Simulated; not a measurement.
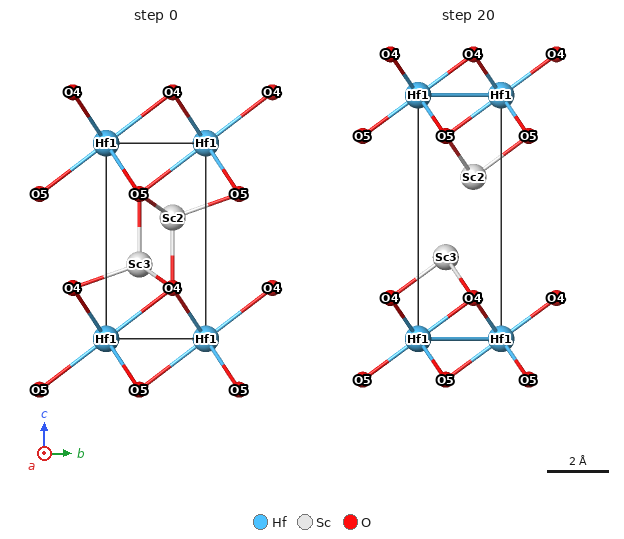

The structure of solid HfSc$_{2}$O$_{2}$ (built on the EuMn2P2 type) (coarse preliminary run) before (left) and after (right) a relaxation, at one scale.

Style: ball-and-stick. Shown: the cell of the calculation, along the a axis.

Case: EuMn2P2 type (P-3m1, No. 164).

The calculation used DFT PBE, scalar-relativistic, plane waves, PAW.

Input
```yaml
crystal:
  lattice:
    - [3.8139106379, 0.0, 0.0]
    - [-1.906955319, 3.3029435002, 0.0]
    - [0.0, 0.0, 6.4752731195]
  atoms:
    - { symbol: Hf, position: [0.0, 0.0, 0.0] }
    - { symbol: Sc, position: [0.3333333333, 0.6666666667, 0.62] }
    - { symbol: Sc, position: [0.6666666667, 0.3333333333, 0.38] }
    - { symbol: O, position: [0.3333333333, 0.6666666667, 0.26] }
    - { symbol: O, position: [0.6666666667, 0.3333333333, 0.74] }
basis:
  ecutwfc: 420
kpoints:
  mp_grid: { grid: [6, 6, 4] }
hamiltonian:
  xc: pbe
scf:
  occupations: { method: gaussian, width: 0.1 }
  lower_state_search: "off"
output:
  forces: true
  stress: true
  eigenvalues: true
relax:
  adjacent_minimum: "off"
  f_tol: 0.04
  max_steps: 70
  cell: { stress_tol: 0.4 }
```

Launched with:
```bash
dft run input.yaml --threads 1 --pin off --max-ram 2560MiB --backend cpu --events-out ev --progress --plain --runs-dir out
```

Q: What changed between the two?

A: The energy falls by 802 meV per atom in 15 accepted moves (20 points after the start). Largest force component: 3.1 eV/Å at the start, 0.0075 eV/Å at the end. The pressure goes from −12.48 to −0.05 GPa. The line search rejected the trial steps at points 9, 12, 18 of the run, counted from 0. The SCF was repeated twice at an unchanged geometry on a basis and grid sized afresh for the cell, which shifted the energy by 18.2 meV per atom at most. The largest moves relative to the cell, 0.75 Å, are those of O4 and O5. O4 goes along −c. Largest moves by element: O 0.75 Å, Sc 0.36 Å. Hf stays in place. The drawn cell changes as follows: a = b 3.814 → 3.173 Å (−16.8 %), c 6.475 → 8.063 Å (+24.5 %); the volume changes by −13.8 %. Near-neighbour distances that change, for instance: Sc2–O4 2.331 → 4.011 Å, Hf1–Hf1 3.814 → 3.173 Å, Sc2–Sc2 3.814 → 3.173 Å, Sc2–Sc3 2.695 → 3.230 Å. Near contacts open, among them: Sc2–O4 (2.33 → 4.01 Å), Sc3–O5 (2.33 → 4.01 Å). Bond angles that change, for instance: O5–Sc2–O5 109.5° → 88.4°, Sc2–O5–Sc2 109.5° → 88.4°, Hf1–O5–Sc2 162.0° → 180.0°. The space group stays P-3m1 (No. 164).

Time and hardware: the PBE cell relaxation behind this (5 atoms in its input) needed 1.9 min on one thread of Arm Neoverse V2, with a peak memory of 0.41 GiB. The host was shared with other jobs. The program was a development build.
